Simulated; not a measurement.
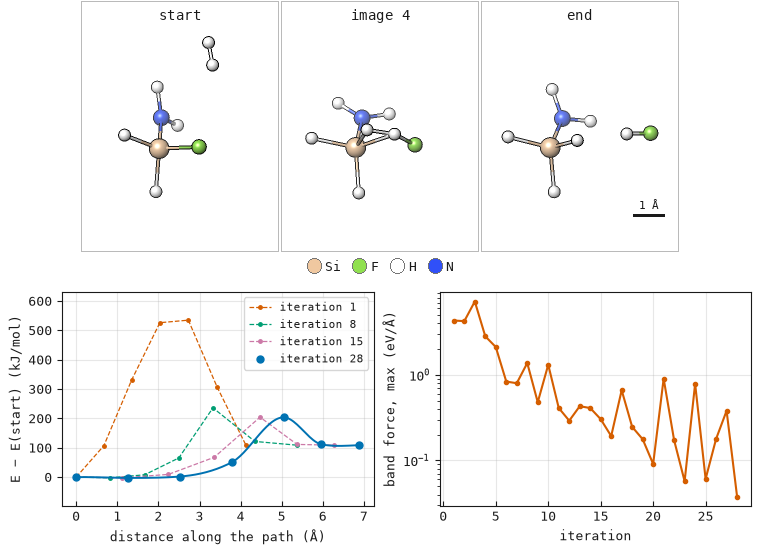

A search for the minimum-energy path of SiNH$_{6}$F, made up of SiNH4F and H2 by the nudged elastic band. Images are numbered from 0 (start) to 6 (end). The plot follows the band through its iterations. A ball-and-stick model, seen from a free direction.

Level of theory: RKS PBE0-D4/def2-SVP. Settings: 5 movable images; climbing image.

Q: Did the band converge, and can the barrier be trusted?

A: The run is converged, with reservations. The band converged in 28 iterations. The largest component of the band force went from 4.3 to 0.038 eV/Å. The climbing image converged on the top of the path. Its curvatures weren't checked. The largest force component is 0.83 eV/Å at the start and 0.29 eV/Å at the end; unless such forces sit on atoms held in place, that end is no minimum, and the barrier measured from it can be far off. The first iteration put the highest image at 534.8 kJ/mol. The highest point, image 4, lies 203.7 kJ/mol above the start and 94.8 kJ/mol above the end; the end is at +108.9 kJ/mol relative to the start. Image 1 lies below both ends, at −2.7 kJ/mol, so an end isn't at the bottom of its valley.

Limits of the set-up: the start holds two separate molecules, 2.7 Å apart at their closest, whose relative position is a soft coordinate.

The run behind this (9 atoms in its input) took 2.7 min of wall time on 2 threads of Arm Neoverse V2. Command: `dft run in.yaml --threads 2 --pin off --events-out ev --progress --plain --max-ram 4352MiB`. The host was shared, and the program was a development build.
